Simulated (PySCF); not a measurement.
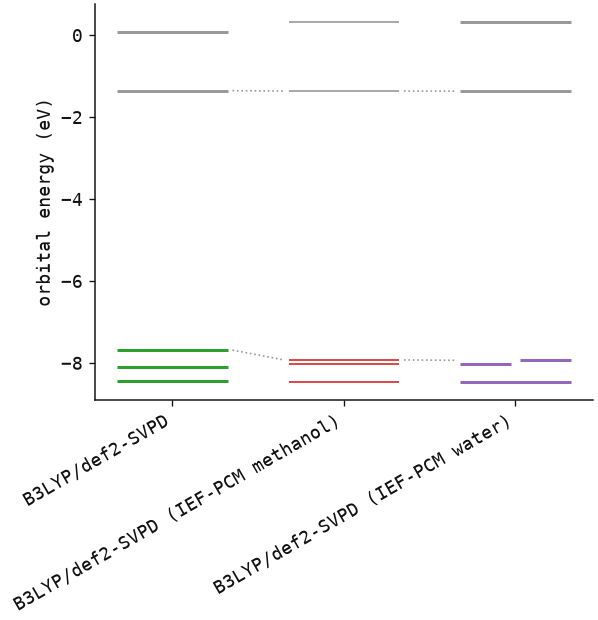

Frontier orbital energies of C₃H₃NO, SMILES C#CC(N)=O at one geometry, PySCF 2.14.0, at a PBE0-D3(BJ)/def2-SVP geometry (no frequency check). Empty levels are grey, levels within 0.1 eV stand side by side; all columns show the same few orbitals around the gap. Dotted lines join the HOMOs and the LUMOs.

Compare the HOMO-LUMO separations.

The separation grows from 6.33 eV (B3LYP/def2-SVPD) to 6.57 eV (B3LYP/def2-SVPD (IEF-PCM water)).

| level | HOMO (eV) | LUMO (eV) | separation (eV) |
| --- | --- | --- | --- |
| B3LYP/def2-SVPD | −7.69 | −1.36 | 6.33 |
| B3LYP/def2-SVPD (IEF-PCM methanol) | −7.93 | −1.37 | 6.56 |
| B3LYP/def2-SVPD (IEF-PCM water) | −7.94 | −1.37 | 6.57 |

Caveats, for all or some of the runs: empty levels above zero depend strongly on the basis.

Time and hardware: 3 timed runs behind this (TDDFT B3LYP/def2-SVPD; inputs of 8 atoms) needed 6.5 to 11 s of wall time each, on one thread of Intel Xeon Platinum 8488C. The hosts were shared with other jobs, which can slow a run.
